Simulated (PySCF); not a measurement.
# CH2B2F4O: core binding energies at several levels of theory, part 2 of 4

PySCF 2.14.0. Atoms count from 0. Earlier steps stand in the parts before.

### 5 Core-electron binding energies: PBE0, X2C

The job: settings as JSON, then the geometry in Å.

```
{"job": {"kind": "xps", "xc": "PBE0"}, "charge": 0, "multiplicity": 1}
F     -0.346795    -1.442488     0.068183
C     -1.399521    -0.576635    -0.069126
O     -0.973806     0.728965    -0.139982
B      0.320153     1.131680    -0.078755
F      0.497956     2.441262    -0.192564
B      1.618894     0.031263     0.135068
F      2.052400    -0.306616     1.337278
F      2.269184    -0.491874    -0.890106
H     -2.056241    -0.699378     0.806991
H     -1.931677    -0.836943    -0.998042
```

Method: delta-SCF UKS PBE0, pcX-2 on the ionised atom, pcseg-1 elsewhere, spin-free X2C.

What it wrote:

```text
ground state, core basis on atom 0 (F), 153 functions
  cycle   1  E = -563.47634914  |g| = 8.91e-01
  cycle   2  E = -563.33659019  |g| = 1.30e+00
  cycle   3  E = -563.60956822  |g| = 4.19e-02
  cycle   4  E = -563.60973607  |g| = 2.97e-02
  cycle   5  E = -563.60988564  |g| = 8.21e-03
  cycle   6  E = -563.60989566  |g| = 2.42e-03
  cycle   7  E = -563.60989593  |g| = 3.65e-04
  E(ground) = -563.61046677 Eh
hole in F 1s of atom 0
  cycle   1  E = -537.24698054  |g| = 2.60e+00
  cycle   2  E = -537.26880141  |g| = 2.07e+00
  cycle   3  E = -538.09275659  |g| = 4.04e-01
  cycle   4  E = -538.10667734  |g| = 3.25e-01
  cycle   5  E = -538.14524400  |g| = 2.92e-02
  cycle   6  E = -538.14544640  |g| = 1.74e-02
  cycle   7  E = -538.14554664  |g| = 2.79e-03
  cycle   8  E = -538.14554988  |g| = 8.94e-04
  cycle   9  E = -538.14554959  |g| = 1.88e-04
  E(ion) = -538.14611681 Eh   <S^2> = 0.7556   hole on atom = 1.000   binding energy = 692.920 eV
ground state, core basis on atom 1 (C), 153 functions
  cycle   1  E = -563.56489232  |g| = 9.21e-02
  cycle   2  E = -563.56398749  |g| = 1.05e-01
  cycle   3  E = -563.56567433  |g| = 1.65e-02
  cycle   4  E = -563.56571167  |g| = 6.61e-03
  cycle   5  E = -563.56571938  |g| = 4.71e-04
  E(ground) = -563.56614451 Eh
hole in C 1s of atom 1
  cycle   1  E = -552.18283417  |g| = 1.50e+00
  cycle   2  E = -549.97192377  |g| = 2.46e+00
  cycle   3  E = -552.53920928  |g| = 6.56e-01
  cycle   4  E = -552.66912547  |g| = 3.51e-01
  cycle   5  E = -552.70786216  |g| = 9.42e-02
  cycle   6  E = -552.71084084  |g| = 2.34e-02
  cycle   7  E = -552.71099372  |g| = 1.21e-02
  cycle   8  E = -552.71104932  |g| = 2.35e-03
  cycle   9  E = -552.71105538  |g| = 1.13e-03
  cycle  10  E = -552.71105486  |g| = 7.26e-04
  cycle  11  E = -552.71105605  |g| = 2.13e-04
  E(ion) = -552.71146221 Eh   <S^2> = 0.7655   hole on atom = 1.000   binding energy = 295.371 eV
ground state, core basis on atom 2 (O), 153 functions
  cycle   1  E = -563.58981084  |g| = 9.16e-02
  cycle   2  E = -563.58964511  |g| = 4.36e-02
  cycle   3  E = -563.58964899  |g| = 4.36e-02
  cycle   4  E = -563.58995659  |g| = 3.42e-03
  cycle   5  E = -563.58995872  |g| = 6.20e-04
  cycle   6  E = -563.58995988  |g| = 1.15e-04
  E(ground) = -563.59005022 Eh
hole in O 1s of atom 2
  cycle   1  E = -542.95661054  |g| = 2.24e+00
  cycle   2  E = -542.67812648  |g| = 2.10e+00
  cycle   3  E = -543.71730475  |g| = 4.05e-01
  cycle   4  E = -543.74315046  |g| = 2.74e-01
  cycle   5  E = -543.76684381  |g| = 2.99e-02
  cycle   6  E = -543.76710167  |g| = 9.06e-03
  cycle   7  E = -543.76712758  |g| = 3.19e-03
  cycle   8  E = -543.76713125  |g| = 9.02e-04
  cycle   9  E = -543.76713118  |g| = 2.84e-04
  E(ion) = -543.76726458 Eh   <S^2> = 0.7579   hole on atom = 1.000   binding energy = 539.405 eV
ground state, core basis on atom 3 (B), 153 functions
  cycle   1  E = -563.56178555  |g| = 7.55e-02
  cycle   2  E = -563.56086960  |g| = 9.42e-02
  cycle   3  E = -563.56241796  |g| = 1.47e-02
  cycle   4  E = -563.56245098  |g| = 6.57e-03
  cycle   5  E = -563.56245755  |g| = 6.75e-04
  cycle   6  E = -563.56245679  |g| = 1.22e-04
  E(ground) = -563.56263805 Eh
hole in B 1s of atom 3
  cycle   1  E = -555.88240890  |g| = 1.17e+00
  cycle   2  E = -554.97312442  |g| = 1.64e+00
  cycle   3  E = -556.17545493  |g| = 4.30e-01
  cycle   4  E = -556.25250241  |g| = 1.95e-01
  cycle   5  E = -556.26357843  |g| = 9.48e-02
  cycle   6  E = -556.26652698  |g| = 3.23e-02
  cycle   7  E = -556.26691844  |g| = 8.66e-03
  cycle   8  E = -556.26695955  |g| = 3.58e-03
  cycle   9  E = -556.26698222  |g| = 1.76e-03
  cycle  10  E = -556.26699249  |g| = 1.36e-03
  cycle  11  E = -556.26699609  |g| = 3.37e-04
  E(ion) = -556.26716963 Eh   <S^2> = 0.7758   hole on atom = 1.000   binding energy = 198.520 eV
ground state, core basis on atom 4 (F), 153 functions
  cycle   1  E = -563.61070812  |g| = 1.11e-01
  cycle   2  E = -563.61053520  |g| = 4.89e-02
  cycle   3  E = -563.61051736  |g| = 4.99e-02
  cycle   4  E = -563.61087507  |g| = 3.39e-03
  cycle   5  E = -563.61087559  |g| = 9.26e-04
  cycle   6  E = -563.61087670  |g| = 1.04e-04
  E(ground) = -563.61138792 Eh
hole in F 1s of atom 4
  cycle   1  E = -537.27182625  |g| = 2.60e+00
  cycle   2  E = -537.43057255  |g| = 1.95e+00
  cycle   3  E = -538.13673439  |g| = 2.97e-01
  cycle   4  E = -538.13271989  |g| = 2.84e-01
  cycle   5  E = -538.16326027  |g| = 2.20e-02
  cycle   6  E = -538.16340106  |g| = 9.89e-03
  cycle   7  E = -538.16343144  |g| = 2.58e-03
  cycle   8  E = -538.16343399  |g| = 6.09e-04
  cycle   9  E = -538.16343470  |g| = 2.38e-04
  E(ion) = -538.16386332 Eh   <S^2> = 0.7549   hole on atom = 1.000   binding energy = 692.462 eV
ground state, core basis on atom 5 (B), 153 functions
  cycle   1  E = -563.56290655  |g| = 9.42e-02
  cycle   2  E = -563.56166342  |g| = 1.22e-01
  cycle   3  E = -563.56398767  |g| = 1.10e-02
  cycle   4  E = -563.56400010  |g| = 6.47e-03
  cycle   5  E = -563.56400885  |g| = 8.66e-04
  cycle   6  E = -563.56400972  |g| = 1.25e-04
  E(ground) = -563.56440076 Eh
hole in B 1s of atom 5
  cycle   1  E = -555.86793866  |g| = 1.16e+00
  cycle   2  E = -554.28258948  |g| = 1.76e+00
  cycle   3  E = -556.06814535  |g| = 5.81e-01
  cycle   4  E = -556.20640165  |g| = 2.53e-01
  cycle   5  E = -556.23044052  |g| = 1.09e-01
  cycle   6  E = -556.23497378  |g| = 3.99e-02
  cycle   7  E = -556.23549206  |g| = 1.13e-02
  cycle   8  E = -556.23553320  |g| = 4.15e-03
  cycle   9  E = -556.23554026  |g| = 1.00e-03
  cycle  10  E = -556.23554135  |g| = 6.02e-04
  cycle  11  E = -556.23554138  |g| = 2.77e-04
  E(ion) = -556.23592942 Eh   <S^2> = 0.7630   hole on atom = 1.000   binding energy = 199.418 eV
ground state, core basis on atom 6 (F), 153 functions
  cycle   1  E = -563.61120843  |g| = 1.11e-01
  cycle   2  E = -563.61102136  |g| = 5.04e-02
  cycle   3  E = -563.61103101  |g| = 4.98e-02
  cycle   4  E = -563.61138283  |g| = 1.76e-03
  cycle   5  E = -563.61138211  |g| = 5.02e-04
  cycle   6  E = -563.61138416  |g| = 9.12e-05
  E(ground) = -563.61176269 Eh
hole in F 1s of atom 6
  cycle   1  E = -537.26858672  |g| = 2.59e+00
  cycle   2  E = -537.42839156  |g| = 1.96e+00
  cycle   3  E = -538.13060403  |g| = 3.02e-01
  cycle   4  E = -538.13374181  |g| = 2.57e-01
  cycle   5  E = -538.15506870  |g| = 1.55e-02
  cycle   6  E = -538.15514729  |g| = 5.67e-03
  cycle   7  E = -538.15515754  |g| = 2.84e-03
  cycle   8  E = -538.15515951  |g| = 5.52e-04
  cycle   9  E = -538.15515898  |g| = 3.36e-04
  E(ion) = -538.15553160 Eh   <S^2> = 0.7549   hole on atom = 1.000   binding energy = 692.699 eV
```

It took 63 s on 1 thread of Arm Neoverse V1, shared host; peak memory 0.58 GiB.

Binding energies by hole, beside the orbital energy of the ground state; the difference holds orbital relaxation and, for a density functional, its self-interaction error:

| hole | stands for | environment | ΔSCF (eV) | −ε (eV) | ⟨S²⟩ |
| --- | --- | --- | --- | --- | --- |
| F1s on F0 | F0 | fluorine on an sp3 carbon | 692.92 | 675.6 | 0.756 |
| C1s on C1 | C1 | sp3 CH2 bonded to F and O | 295.37 | 282.8 | 0.766 |
| O1s on O2 | O2 | oxygen bonded to C, B | 539.41 | 524.6 | 0.758 |
| B1s on B3 | B3 | boron bonded to B, F, O | 198.52 | 186.9 | 0.776 |
| F1s on F4 | F4 | fluorine bonded to B | 692.46 | 674.9 | 0.755 |
| B1s on B5 | B5 | boron bonded to B, 2 F | 199.42 | 187.3 | 0.763 |
| F1s on F6 | F6, F7 | fluorine bonded to B | 692.70 | 675.0 | 0.755 |

Each hole run stands for the others of its class of like atoms.

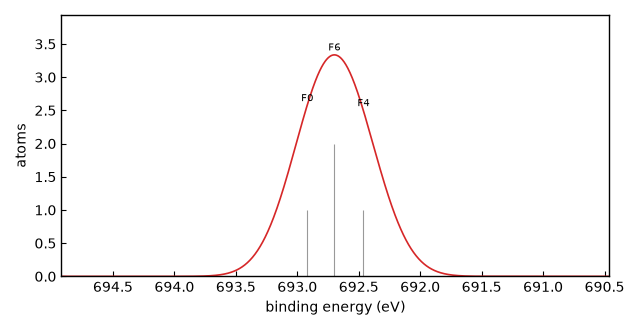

The F1s photoelectron lines, weighted by the number of atoms. Lines are broadened to a width of 0.60 eV (Gaussian).

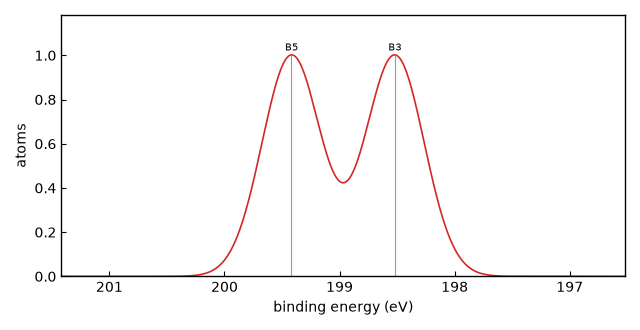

The B1s photoelectron lines, weighted by the number of atoms. Lines are broadened to a width of 0.60 eV (Gaussian).

### 6 Core holes by ΔSCF: PBE, X2C

Same as in step 5 but for these lines:

```diff
@@ -1,2 +1,2 @@
-{"job": {"kind": "xps", "xc": "PBE0"}, "charge": 0, "multiplicity": 1}
+{"job": {"kind": "xps", "xc": "PBE"}, "charge": 0, "multiplicity": 1}
 F     -0.346795    -1.442488     0.068183
```

Method: delta-SCF UKS PBE, pcX-2 on the ionised atom, pcseg-1 elsewhere, spin-free X2C.

What it wrote:

```text
ground state, core basis on atom 0 (F), 153 functions
  cycle   1  E = -563.47584380  |g| = 9.07e-01
  cycle   2  E = -563.09139746  |g| = 1.77e+00
  cycle   3  E = -563.60631613  |g| = 1.18e-01
  cycle   4  E = -563.60812440  |g| = 8.62e-02
  cycle   5  E = -563.60934860  |g| = 1.69e-02
  cycle   6  E = -563.60940467  |g| = 4.60e-03
  cycle   7  E = -563.60940469  |g| = 1.84e-03
  cycle   8  E = -563.60940866  |g| = 4.32e-04
  E(ground) = -563.61012242 Eh
hole in F 1s of atom 0
  cycle   1  E = -537.25440676  |g| = 2.62e+00
  cycle   2  E = -536.23595897  |g| = 2.68e+00
  cycle   3  E = -537.84786841  |g| = 8.59e-01
  cycle   4  E = -538.05360252  |g| = 5.39e-01
  cycle   5  E = -538.14718910  |g| = 1.60e-01
  cycle   6  E = -538.15620007  |g| = 6.05e-02
  cycle   7  E = -538.15738280  |g| = 2.59e-02
  cycle   8  E = -538.15761148  |g| = 4.10e-03
  cycle   9  E = -538.15761899  |g| = 6.47e-04
  cycle  10  E = -538.15761924  |g| = 1.05e-04
  E(ion) = -538.15833148 Eh   <S^2> = 0.7545   hole on atom = 1.000   binding energy = 692.579 eV
ground state, core basis on atom 1 (C), 153 functions
  cycle   1  E = -563.56451957  |g| = 1.00e-01
  cycle   2  E = -563.56228852  |g| = 1.36e-01
  cycle   3  E = -563.56514000  |g| = 3.32e-02
  cycle   4  E = -563.56526997  |g| = 1.73e-02
  cycle   5  E = -563.56532357  |g| = 1.68e-03
  cycle   6  E = -563.56532482  |g| = 5.15e-04
  cycle   7  E = -563.56532443  |g| = 1.27e-04
  E(ground) = -563.56585237 Eh
hole in C 1s of atom 1
  cycle   1  E = -552.20174755  |g| = 1.51e+00
  cycle   2  E = -546.99063709  |g| = 3.29e+00
  cycle   3  E = -552.25226467  |g| = 1.10e+00
  cycle   4  E = -552.61745354  |g| = 5.76e-01
  cycle   5  E = -552.71966532  |g| = 1.96e-01
  cycle   6  E = -552.73053391  |g| = 9.06e-02
  cycle   7  E = -552.73320835  |g| = 2.90e-02
  cycle   8  E = -552.73348115  |g| = 8.49e-03
  cycle   9  E = -552.73350086  |g| = 3.65e-03
  cycle  10  E = -552.73350587  |g| = 8.10e-04
  cycle  11  E = -552.73350645  |g| = 5.17e-04
  cycle  12  E = -552.73350620  |g| = 1.78e-04
  E(ion) = -552.73400964 Eh   <S^2> = 0.7624   hole on atom = 1.000   binding energy = 294.749 eV
ground state, core basis on atom 2 (O), 153 functions
  cycle   1  E = -563.58870193  |g| = 1.15e-01
  cycle   2  E = -563.58779591  |g| = 8.24e-02
  cycle   3  E = -563.58764541  |g| = 8.78e-02
  cycle   4  E = -563.58893133  |g| = 1.13e-02
  cycle   5  E = -563.58895107  |g| = 1.40e-03
  cycle   6  E = -563.58895087  |g| = 3.09e-04
  E(ground) = -563.58903464 Eh
hole in O 1s of atom 2
  cycle   1  E = -542.96672102  |g| = 2.25e+00
  cycle   2  E = -541.94402909  |g| = 2.62e+00
  cycle   3  E = -543.60276988  |g| = 7.25e-01
  cycle   4  E = -543.66763873  |g| = 5.88e-01
  cycle   5  E = -543.77761767  |g| = 8.54e-02
  cycle   6  E = -543.77914621  |g| = 5.29e-02
  cycle   7  E = -543.78005252  |g| = 7.50e-03
  cycle   8  E = -543.78007191  |g| = 1.83e-03
  cycle   9  E = -543.78007211  |g| = 8.59e-04
  cycle  10  E = -543.78007254  |g| = 1.98e-04
  E(ion) = -543.78022575 Eh   <S^2> = 0.7564   hole on atom = 1.000   binding energy = 539.025 eV
ground state, core basis on atom 3 (B), 153 functions
  cycle   1  E = -563.56124227  |g| = 8.57e-02
  cycle   2  E = -563.55847158  |g| = 1.39e-01
  cycle   3  E = -563.56187407  |g| = 2.83e-02
  cycle   4  E = -563.56197750  |g| = 1.66e-02
  cycle   5  E = -563.56202191  |g| = 1.98e-03
  cycle   6  E = -563.56202321  |g| = 4.32e-04
  E(ground) = -563.56224851 Eh
hole in B 1s of atom 3
  cycle   1  E = -555.90110944  |g| = 1.18e+00
  cycle   2  E = -553.82960175  |g| = 2.18e+00
  cycle   3  E = -556.11870611  |g| = 6.29e-01
  cycle   4  E = -556.26079520  |g| = 3.09e-01
  cycle   5  E = -556.28438337  |g| = 1.67e-01
  cycle   6  E = -556.29353446  |g| = 4.69e-02
  cycle   7  E = -556.29439715  |g| = 1.88e-02
  cycle   8  E = -556.29452056  |g| = 7.26e-03
  cycle   9  E = -556.29453560  |g| = 4.00e-03
  cycle  10  E = -556.29454158  |g| = 5.81e-04
  cycle  11  E = -556.29454140  |g| = 2.44e-04
  E(ion) = -556.29476469 Eh   <S^2> = 0.7736   hole on atom = 1.000   binding energy = 197.758 eV
ground state, core basis on atom 4 (F), 153 functions
  cycle   1  E = -563.60957851  |g| = 1.41e-01
  cycle   2  E = -563.60861766  |g| = 9.07e-02
  cycle   3  E = -563.60821376  |g| = 1.04e-01
  cycle   4  E = -563.60984050  |g| = 1.16e-02
  cycle   5  E = -563.60986465  |g| = 2.47e-03
  cycle   6  E = -563.60986513  |g| = 3.64e-04
  E(ground) = -563.61051234 Eh
hole in F 1s of atom 4
  cycle   1  E = -537.27794346  |g| = 2.61e+00
  cycle   2  E = -536.94993360  |g| = 2.38e+00
  cycle   3  E = -538.04197015  |g| = 5.84e-01
  cycle   4  E = -537.96354301  |g| = 7.24e-01
  cycle   5  E = -538.17217205  |g| = 9.22e-02
  cycle   6  E = -538.17431462  |g| = 5.65e-02
  cycle   7  E = -538.17531157  |g| = 1.37e-02
  cycle   8  E = -538.17538141  |g| = 3.46e-03
  cycle   9  E = -538.17538802  |g| = 8.60e-04
  cycle  10  E = -538.17538783  |g| = 2.08e-04
  E(ion) = -538.17593101 Eh   <S^2> = 0.7540   hole on atom = 1.000   binding energy = 692.110 eV
ground state, core basis on atom 5 (B), 153 functions
  cycle   1  E = -563.56227019  |g| = 1.00e-01
  cycle   2  E = -563.55885631  |g| = 1.66e-01
  cycle   3  E = -563.56330134  |g| = 2.25e-02
  cycle   4  E = -563.56332862  |g| = 1.76e-02
  cycle   5  E = -563.56339030  |g| = 2.15e-03
  cycle   6  E = -563.56339068  |g| = 4.77e-04
  E(ground) = -563.56388820 Eh
hole in B 1s of atom 5
  cycle   1  E = -555.88740722  |g| = 1.17e+00
  cycle   2  E = -553.82383860  |g| = 2.11e+00
  cycle   3  E = -556.07957364  |g| = 6.18e-01
  cycle   4  E = -556.19985107  |g| = 4.06e-01
  cycle   5  E = -556.25408743  |g| = 1.67e-01
  cycle   6  E = -556.26230770  |g| = 7.54e-02
  cycle   7  E = -556.26408316  |g| = 2.37e-02
  cycle   8  E = -556.26428618  |g| = 5.36e-03
  cycle   9  E = -556.26429486  |g| = 2.35e-03
  cycle  10  E = -556.26429921  |g| = 8.61e-04
  cycle  11  E = -556.26429702  |g| = 3.62e-04
  E(ion) = -556.26478359 Eh   <S^2> = 0.7636   hole on atom = 1.000   binding energy = 198.619 eV
ground state, core basis on atom 6 (F), 153 functions
  cycle   1  E = -563.61024819  |g| = 1.41e-01
  cycle   2  E = -563.60929849  |g| = 9.10e-02
  cycle   3  E = -563.60898809  |g| = 1.02e-01
  cycle   4  E = -563.61053120  |g| = 5.54e-03
  cycle   5  E = -563.61053636  |g| = 1.81e-03
  cycle   6  E = -563.61053759  |g| = 3.04e-04
  E(ground) = -563.61099259 Eh
hole in F 1s of atom 6
  cycle   1  E = -537.27536516  |g| = 2.61e+00
  cycle   2  E = -537.00804916  |g| = 2.36e+00
  cycle   3  E = -538.06391820  |g| = 5.69e-01
  cycle   4  E = -538.03351754  |g| = 6.31e-01
  cycle   5  E = -538.16672457  |g| = 5.23e-02
  cycle   6  E = -538.16727210  |g| = 3.91e-02
  cycle   7  E = -538.16772288  |g| = 1.18e-02
  cycle   8  E = -538.16777430  |g| = 3.63e-03
  cycle   9  E = -538.16777869  |g| = 1.31e-03
  cycle  10  E = -538.16777995  |g| = 1.31e-04
  E(ion) = -538.16821328 Eh   <S^2> = 0.7540   hole on atom = 1.000   binding energy = 692.333 eV
```

Wall time 29 s (1 thread of Arm Neoverse V1, shared host); peak memory 0.54 GiB.

The holes in one table. −ε is the ground-state orbital energy:

| hole | stands for | environment | ΔSCF (eV) | −ε (eV) | ⟨S²⟩ |
| --- | --- | --- | --- | --- | --- |
| F1s on F0 | F0 | fluorine on an sp3 carbon | 692.58 | 661.5 | 0.755 |
| C1s on C1 | C1 | sp3 CH2 bonded to F and O | 294.75 | 273.4 | 0.762 |
| O1s on O2 | O2 | oxygen bonded to C, B | 539.03 | 512.1 | 0.756 |
| B1s on B3 | B3 | boron bonded to B, F, O | 197.76 | 179.1 | 0.774 |
| F1s on F4 | F4 | fluorine bonded to B | 692.11 | 660.9 | 0.754 |
| B1s on B5 | B5 | boron bonded to B, 2 F | 198.62 | 179.5 | 0.764 |
| F1s on F6 | F6, F7 | fluorine bonded to B | 692.33 | 661.0 | 0.754 |

Each hole run stands for the others of its class of like atoms.

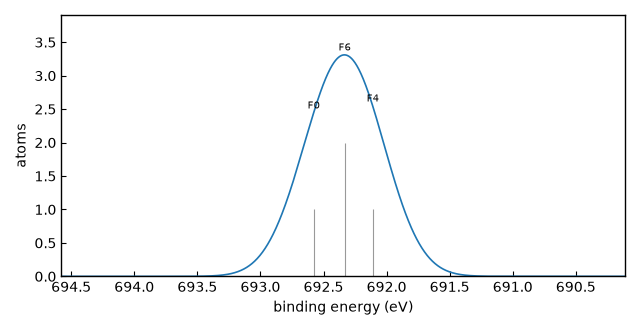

The F1s photoelectron lines, weighted by the number of atoms. Lines are broadened to a width of 0.60 eV (Gaussian).

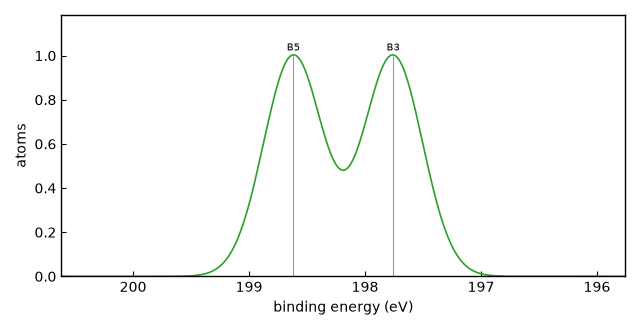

The B1s photoelectron lines, weighted by the number of atoms. Lines are broadened to a width of 0.60 eV (Gaussian).

[end of part 2 of 4]
